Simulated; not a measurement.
# Single-point calculation, with input and output: Si$_{8}$CO

Si$_{8}$CO (slab, 10 atoms in the cell), computed with DFT PBE+D3(BJ), scalar-relativistic, plane waves, PAW, PAW set soft_1, no spin polarisation.

Figures and captions count atoms from 1; the log counts them from 0 in places.

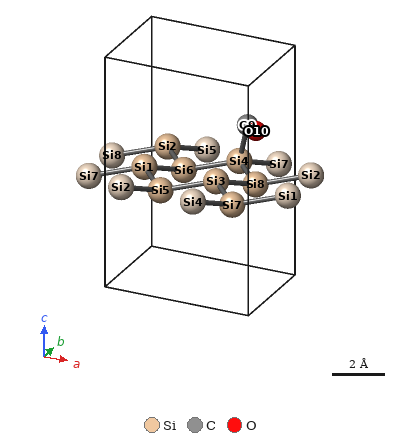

Figure 1. The structure (ball-and-stick view of the cell of the calculation, with the vacuum cut short, seen slightly off an axis; neighbours outside the cell are drawn fainter; atoms are numbered from 1 in the order of the input). An atom can appear more than once, as a periodic image.

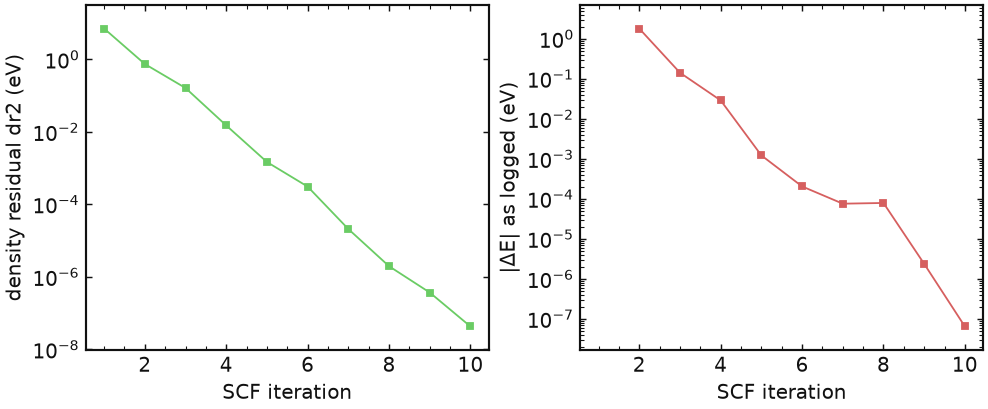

Figure 2. Convergence of the self-consistent field: density residual dr2 and size of the energy change against the SCF iteration. The residual falls at every step.

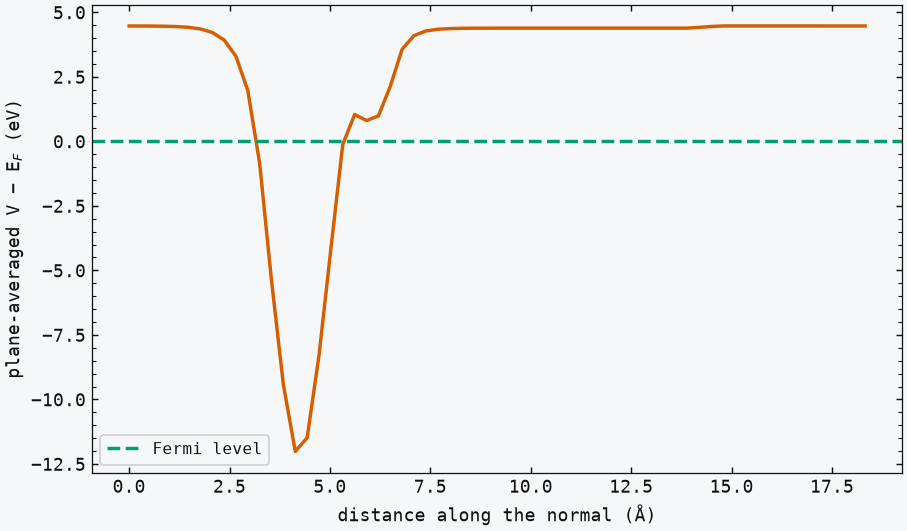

Figure 3. Plane average of the electrostatic potential energy of an electron across the cell, from the Fermi level. The vacuum level lies 4.39 eV above the Fermi level on the upper side and 4.47 eV on the lower.

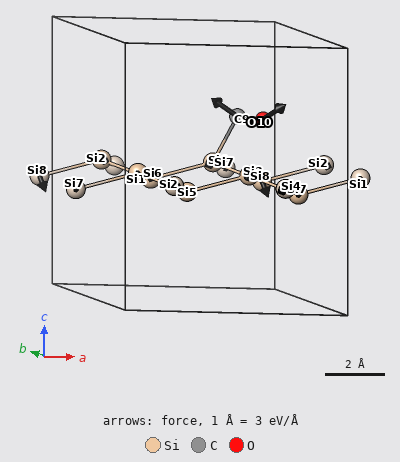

Figure 4. Forces on the atoms as black arrows (ball-and-stick view of the cell of the calculation, with the vacuum cut short, seen slightly off an axis; neighbours outside the cell are drawn fainter; atoms are numbered from 1 in the order of the input); the smallest are left out. The largest act on C9 (3.93 eV/Å); O10 (3.62 eV/Å); Si8 (1.87 eV/Å); Si4 (1.26 eV/Å). The geometry is not a stationary point of this energy.

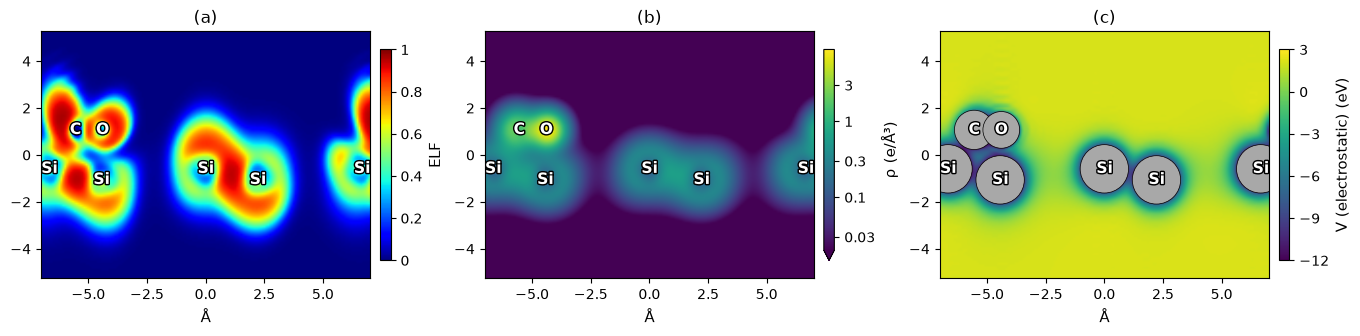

Figure 5. (a) electron localisation function; (b) valence electron density; (c) electrostatic potential (local pseudopotential plus Hartree) felt by an electron on the (110) plane of the calculation cell, a cut from vacuum to vacuum. Grey discs, where drawn, cover atomic cores. The section cuts through Si, C and O sites. C–O (1.16 Å): ρ is about 3.8 e/Å³ halfway; the ELF peaks at about 0.85 between the atoms (inside overlapping PAW spheres, so only a guide); a double or triple bond. Si–C (2.00 Å): the density is about 0.67 e/Å³ at the midpoint; the ELF peaks at about 0.90 between the atoms, which marks a covalent bond. The density dies away to nearly zero in the vacuum. In a PAW calculation such maps are meaningful between the atoms, not at the nuclei.

The input and output of the run follow.

## The input
```yaml
crystal:
  lattice:
    - [7.6950509516, 0.0, 0.0]
    - [-3.8475254758, 6.6641096075, 0.0]
    - [0.0, 0.0, 18.4707979121]
  atoms:
    - { symbol: Si, position: [0.1666666667, 0.3333333333, 0.2420468208] }
    - { symbol: Si, position: [0.1666666667, 0.8333333333, 0.2420468208] }
    - { symbol: Si, position: [0.6666666667, 0.3333333333, 0.2420468208] }
    - { symbol: Si, position: [0.6666666667, 0.8333333333, 0.2420468208] }
    - { symbol: Si, position: [0.3333333333, 0.1666666667, 0.2165580512] }
    - { symbol: Si, position: [0.3333333333, 0.6666666667, 0.2165580512] }
    - { symbol: Si, position: [0.8333333333, 0.1666666667, 0.2165580512] }
    - { symbol: Si, position: [0.8333333333, 0.6666666667, 0.2165580512] }
    - { symbol: C, position: [0.75, 0.75, 0.331918412] }
    - { symbol: O, position: [0.8370333824, 0.6629666176, 0.331918412] }
basis:
  ecutwfc: 420
kpoints:
  mp_grid: { grid: [6, 6, 1] }
hamiltonian:
  xc: pbe
  pseudopotentials: { kind: paw, paw: { folder: soft_1 } }
  dispersion: d3bj
scf:
  occupations: { method: gaussian, width: 0.1 }
output:
  forces: true
  eigenvalues: true
  write_density: true
  write_potential: true
  elf: true
  volumetric_format: npy
efield:
  axis: 3
  dipole_correction: true
  ramp_width: 0.04
```

Run as:
```bash
dft run input.yaml --threads 1 --pin off --max-ram 3072MiB --backend cpu --events-out ev --progress --plain --runs-dir out
```

## The program's output
```
Engine: dft, x86_64-unknown-linux-gnu
Pseudopotentials: kind: paw
Pseudopotential: Si, paw, valence charge 4, recommended cutoff 420 eV (normal), [file]
Pseudopotential: C, paw, valence charge 4, recommended cutoff 420 eV (normal), [file]
Pseudopotential: O, paw, valence charge 6, recommended cutoff 420 eV (normal), [file]
Functional definition: PBE
  parameter kappa = 0.804
  parameter beta = 0.06672455060314922
  exchange = pbe_x(kappa = kappa, mu = beta*pi^2/3)
  correlation = pbe_c(beta = beta)
Crystal: 10 atoms, lattice volume = 947.195 Å³
Basis set: ecut = 420 eV, 18439 PW (Γ), exchange–correlation on 108×108×250 points (8 copies of the dense FFT grid, shifted against one another)
Bands: 31, of which v1, the nominal top of the filled ones, is band 21 counted from 1 (20 counted from 0)
Symmetry: 2 space group operations
Space group: Cm (ITA 8), of the structure as read, at distance tolerance 9.8e-5 Å
k-points: 13 of 36 (time reversal used)
Non-local potential: Si, projectors of the file, l = 0: 2, l = 1: 2, l = 2: 1
Non-local potential: C, projectors of the file, l = 0: 2, l = 1: 2, l = 2: 1
Non-local potential: O, projectors of the file, l = 0: 2, l = 1: 2, l = 2: 1
PAW form: soft (Blöchl's): semilocal exchange-correlation on the pseudo side does not see the compensation charge
PAW one-centre angular grid: Si, 110 points (default); XC on 64 Gauss nodes
PAW one-centre angular grid: C, 110 points (default); XC on 64 Gauss nodes
PAW one-centre angular grid: O, 110 points (default); XC on 64 Gauss nodes
Initial density: superposition of atomic densities (neutral atoms: chi_scale 0, normalization atom)
Initial wavefunctions: pseudopotential atomic-orbital guess
Functional: x = pbe(κ = 0.804, μ = 0.2195149727645171), c = pbe(β = 0.06672455060314922)
SCF iter   1: F=—  HF=-5899.249129 eV  |F-HF|=—  |Δ(HF+E_count)|=         —  Δρ=2.80e-2  dr2=7.12e0  ethr=3.10e-3  p=-0.000 e·Å  D=-1.56e-7 V/Å  ΔV_dip=0.00 eV  dr2_dipole=6.58e-2  V_vac-E_F(+/−)=5.93/5.93 eV  ⟨swp⟩=14.2  Hψ=3132  notcnv=0
efield: sawtooth ramp at fractional position 0.7542 (placed from the atoms, in the widest stretch of the axis that holds none; the zero of the levels goes with the place), width 0.0400; the density the first Hamiltonian is built on has a dipole p = -0.000 e·Å; the dipole correction subtracts the counter field D = -1.56e-7 V/Å, which shifts the + side's vacuum level by +0.00 eV against the − side's; the planar-averaged density in the ramp window peaks in size at 1.4e-7 e/Å³
preconditioner: auto → LDOS  [insulator: Δε(μ)=0.251 eV  Ē_g=7.983 eV  σ=0.100 eV  W_gap=0.92  n_scr=50 (ndim 8)  ℏωp=7.6 eV  f_vac=0.672  D(μ)=0.74/eV (n_scr^D=2)  ε∞_Penn≈1.9  β→1.0]
SCF iter   2: F=—  HF=-5897.447822 eV  |F-HF|=—  |Δ(HF+E_count)|=    1.80e0  Δρ=8.17e-3  dr2=7.48e-1  ethr=3.10e-3  p=-0.065 e·Å  D=-1.23e-2 V/Å  ΔV_dip=0.23 eV  dr2_dipole=1.66e-2  V_vac-E_F(+/−)=4.27/4.04 eV  ⟨swp⟩=4.9  Hψ=1271  notcnv=0  defer=35
SCF iter   3: F=—  HF=-5897.305935 eV  |F-HF|=—  |Δ(HF+E_count)|=   1.42e-1  Δρ=2.08e-3  dr2=1.63e-1  ethr=1.78e-3  p=0.054 e·Å  D=1.03e-2 V/Å  ΔV_dip=-0.19 eV  dr2_dipole=4.04e-3  V_vac-E_F(+/−)=4.40/4.59 eV  ⟨swp⟩=3.3  Hψ=866  notcnv=0  defer=37
SCF iter   4: F=—  HF=-5897.277020 eV  |F-HF|=—  |Δ(HF+E_count)|=   2.89e-2  Δρ=8.13e-4  dr2=1.51e-2  ethr=3.88e-4  p=0.004 e·Å  D=8.60e-4 V/Å  ΔV_dip=-0.02 eV  dr2_dipole=9.21e-4  V_vac-E_F(+/−)=4.46/4.48 eV  ⟨swp⟩=3.2  Hψ=717  notcnv=0  defer=39
SCF iter   5: F=—  HF=-5897.275802 eV  |F-HF|=—  |Δ(HF+E_count)|=   1.22e-3  Δρ=2.56e-4  dr2=1.48e-3  ethr=3.60e-5  p=0.024 e·Å  D=4.61e-3 V/Å  ΔV_dip=-0.09 eV  dr2_dipole=5.60e-5  V_vac-E_F(+/−)=4.40/4.49 eV  ⟨swp⟩=2.1  Hψ=538  notcnv=0  defer=39
SCF iter   6: F=—  HF=-5897.276006 eV  |F-HF|=—  |Δ(HF+E_count)|=   2.05e-4  Δρ=9.88e-5  dr2=3.10e-4  ethr=3.52e-6  p=0.020 e·Å  D=3.90e-3 V/Å  ΔV_dip=-0.07 eV  dr2_dipole=3.66e-5  V_vac-E_F(+/−)=4.39/4.47 eV  ⟨swp⟩=2.2  Hψ=603  notcnv=0  defer=39
SCF iter   7: F=—  HF=-5897.276082 eV  |F-HF|=—  |Δ(HF+E_count)|=   7.59e-5  Δρ=3.45e-5  dr2=2.09e-5  ethr=7.38e-7  p=0.023 e·Å  D=4.34e-3 V/Å  ΔV_dip=-0.08 eV  dr2_dipole=2.26e-6  V_vac-E_F(+/−)=4.39/4.47 eV  ⟨swp⟩=2.5  Hψ=561  notcnv=0  defer=39
SCF iter   8: F=—  HF=-5897.276003 eV  |F-HF|=—  |Δ(HF+E_count)|=   7.91e-5  Δρ=9.90e-6  dr2=1.97e-6  ethr=4.99e-8  p=0.024 e·Å  D=4.51e-3 V/Å  ΔV_dip=-0.08 eV  dr2_dipole=6.35e-8  V_vac-E_F(+/−)=4.39/4.47 eV  ⟨swp⟩=2.6  Hψ=663  notcnv=0  defer=39
SCF iter   9: F=—  HF=-5897.276006 eV  |F-HF|=—  |Δ(HF+E_count)|=   2.38e-6  Δρ=3.82e-6  dr2=3.70e-7  ethr=4.69e-9  p=0.024 e·Å  D=4.53e-3 V/Å  ΔV_dip=-0.08 eV  dr2_dipole=3.55e-8  V_vac-E_F(+/−)=4.39/4.47 eV  ⟨swp⟩=2.2  Hψ=558  notcnv=0  defer=39
SCF iter  10: F=-5897.276006 eV  HF=-5897.276006 eV  |F-HF|=3.07e-7  |Δ(HF+E_count)|=   6.49e-8  Δρ=1.71e-6  dr2=4.28e-8  ethr=2.38e-10  p=0.024 e·Å  D=4.56e-3 V/Å  ΔV_dip=-0.08 eV  dr2_dipole=7.66e-11  V_vac-E_F(+/−)=4.39/4.47 eV  ⟨swp⟩=23.7  Hψ=4309  notcnv=0
SCF 1 converged in 10 iterations: F = -5897.276006 eV  dr2 = 4.28e-8
  greatest PAW one-centre occupation: 0.892 electrons in one spin orbital (limit 2), on the O atom at site 9 (counted from 0), in its partial waves of l = 0
WARN: The output density's exchange-correlation potential varies sharply where the density is thin. Do not read a vacuum level from v_tot or v_xc, or from such a field of the output density. On a cell that repeats whose density bears no net charge and no dipole along the vacuum's axis use v_es (v_loc + v_h of the components); under efield.dipole_correction with no amplitude use v_es + v_field, which holds any external_charges[].barrier, or the levels of the report's work_function block, which leave it out; under a non-zero efield.amplitude the vacuum is tilted and has no level; on a cell that repeats and bears such a dipole with no correction it is tilted too, and efield.dipole_correction with no amplitude gives each side of its ramp a level where efield: is served; in a cell that repeats whose density bears a net charge (total_charge, or a fill off its count) it is curved and has none; of a slab under crystal.periodic whose density bears no net charge use v_es, which has a level on each side, short of where the two are joined; of another it falls or rises all the way out and has none; of a slab beside external_charges read slab_vacuum_level instead, which it has where they leave it neutral. The grid or the basis barely resolves most such structure, and the values can differ between equally converged runs; as a rule a tighter scf.convergence.dr2_threshold does not remove it. Where the density itself ripples (under the LDA too) a higher basis.ecutwfc lessens it. The files hold the spikes' plane waves up to the density's cutoff. Files: v_tot_of_output_density and the like, and their columns of v_z.tsv (output.write_potential); v_xc_of_output_density and the like, and their columns of v_comp_z.tsv (output.write_potential_components). Measured: with its Gaussian average of σ = 0.25 Å subtracted twice, the exchange-correlation potential is over 0.1 eV at 2 of the grid points where the equally averaged density (valence and model cores) is under 1e-3 e/Å³, and 0.104 eV at the most among them, at an averaged density of 9.6e-4 e/Å³. The input density's (outcome.potential() and, of a run that writes arrays, v_tot and v_xc) is over 0.1 eV, so measured, at 706 points of its own thin density, 0.160 eV at the most. See output.write_potential in the manual, Limitations
SCF converged after 10 iterations
Free energy (F): -5897.276006 eV
Harris-Foulkes:  -5897.276006 eV  (|F-HF|=3.07e-7)
Internal energy: -5897.271358 eV  (E = F + TS)
E sigma→0 (E₀):  -5897.273682 eV
Entropy (-TS):   -0.004648 eV (-0.465 meV/atom)
Fermi energy:    -2.319317 eV
Dipole field:    D = 0.004552 V/Å  (p = 0.023828 e·Å, saw-weighted, corrected)
Work function:   Φ+ = 4.3869 eV   Φ− = 4.4710 eV
Levels:          The Fermi level and band energies are counted from a zero that moves with the ramp; work functions are not
--- Per-component energies (eV) ---
  E_band       = -380.536681
  E_kinetic    = 570.485798
  E_local      = -7648.356253  (includes V_loc(G=0)·N_el)
  E_nonlocal   = 263.394759
  E_hartree    = 3508.332743
  E_xc         = -562.306575
  E_vxc        = -519.840221  (∫ρ·V_xc dr)
  E_paw        = -4354.392446  (= ΣΔE_a)
  E_vpaw       = -62.956535  (= ΣTr[D̂ρ^β])
  E_aug_tail   = 0.001099  (compensation charges beyond the density's cutoff)
  E_efield     = 0.000054  (sawtooth field / dipole correction)
  E_vefield    = 0.072514  (∫n·V_field dr)
  E_ewald      = 2327.198625
  E_disp       = -1.629161  (pairwise vdW)
  E_smearing   = -0.004648  (= −TS)
  E_closure    = -0.000000  (closes the sum)
  Σ components = -5897.276006   (vs F -5897.276006, Δ=0.00e0)
--- Forces (eV/Å), atoms counted from 1 ---
  atom   1  Si     0.09764065    -0.05637285     0.26460589
  atom   2  Si     0.71023660     0.60828066    -0.30025209
  atom   3  Si    -0.17166820    -0.91922327    -0.30025209
  atom   4  Si    -0.99006983     0.57161708    -0.52425353
  atom   5  Si     0.03280818    -0.01894181    -0.17241270
  atom   6  Si    -0.10538836    -0.12470554    -0.36030198
  atom   7  Si     0.05530398     0.15362176    -0.36030198
  atom   8  Si     0.76382406    -0.44099402    -1.64492645
  atom   9  C     -3.10859774     1.79474974     1.59599237
  atom  10  O      2.71591409    -1.56803373     1.80220007
  max |Σ_I F_I| component: 9.75e-5 eV/Å
--- Band table (eV; the first three rows and the last of 13) ---
  k-point 0: bands = ["-27.7144", "-14.4273", "-13.5919", "-12.5388", "-11.5058", "-11.3253", "-10.7804", "-10.3696", "-9.9175", "-9.3356", "-9.0501", "-8.5110", "-5.4642", "-5.2319", "-5.1575", "-5.1055", "-3.9294", "-3.9149", "-3.6348", "-3.3948", "-2.7396", "-2.1319", "-1.8865", "-1.8088", "-1.7537", "-1.4805", "-1.0571", "-0.6149", "-0.5183", "0.2113", "0.3662"]
  k-point 1: bands = ["-27.7144", "-14.3921", "-13.5909", "-12.6001", "-11.6779", "-11.3769", "-10.7812", "-10.2953", "-9.7668", "-9.1849", "-8.8733", "-8.4212", "-5.6897", "-5.5439", "-5.2574", "-5.0962", "-4.4462", "-4.0523", "-3.7896", "-3.3904", "-2.7499", "-2.1940", "-1.8119", "-1.6508", "-1.2964", "-1.0221", "-0.7495", "-0.5215", "-0.2137", "0.2606", "0.6071"]
  k-point 2: bands = ["-27.7144", "-14.3134", "-13.5842", "-12.7472", "-11.9414", "-11.4437", "-10.6927", "-10.2764", "-9.6114", "-8.8654", "-8.4972", "-7.9301", "-6.2635", "-6.1489", "-5.7091", "-5.1198", "-4.8716", "-4.3421", "-4.0726", "-3.4292", "-2.7665", "-2.1347", "-1.7178", "-1.3455", "-0.8395", "-0.5526", "-0.2210", "0.0962", "0.3651", "0.5756", "1.1813"]
  k-point 12: bands = ["-27.7144", "-14.2534", "-13.6770", "-12.5648", "-12.1136", "-11.7642", "-10.4275", "-10.2334", "-9.3114", "-9.0287", "-8.4865", "-7.0138", "-6.7384", "-6.5074", "-6.4651", "-4.7573", "-4.6973", "-4.6363", "-4.4108", "-3.5334", "-2.4878", "-2.0013", "-1.7091", "-0.8887", "-0.8327", "-0.6857", "-0.6085", "0.1562", "0.9632", "1.7525", "1.8295"]
```

## Summary

| quantity | value |
| --- | --- |
| outcome | converged |
| electrons treated | 42 |
| free energy | −5897.2760 eV |
| work function, top face | 4.39 eV |
| work function, bottom face | 4.47 eV |
| Fermi energy | −2.319 eV |
| gap on the k-point mesh | 0.24 eV |
| work function (upper face) | 4.39 eV |
| largest force (length of the vector) | 3.928 eV/Å |
| hardware | 1 thread of AMD EPYC (Zen 3), 64 GiB of memory available, shared host |
| wall time | 57 s |
| peak memory | 0.94 GiB |

The program warns: the exchange-correlation potential is rough where the density is thin.
